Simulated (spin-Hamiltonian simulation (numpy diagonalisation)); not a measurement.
# Muon spin polarisation beside ¹H nuclei

Without an applied field, a muon's spin precesses in the fields of nearby nuclear moments. The curve is computed for a muon at rest with one ¹H nucleus 1.32 Å away, averaged over a powder.

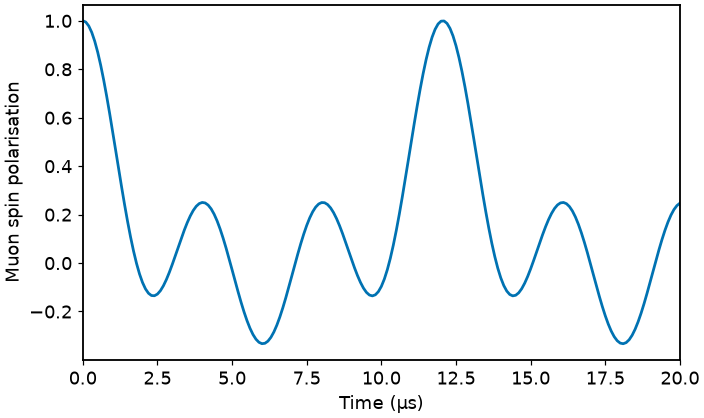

The polarisation first falls to −0.14 at 2.4 µs. Three frequencies in the ratio 1 : 2 : 3 make up the signal, 0.083, 0.166 and 0.249 MHz. The middle one is the dipolar frequency (μ₀/4π) h γ_μ γ_n / r³ with both γ in Hz/T, so the distance follows from it: 1.32 Å. For this arrangement of nuclei a share of 0.17 doesn't oscillate.
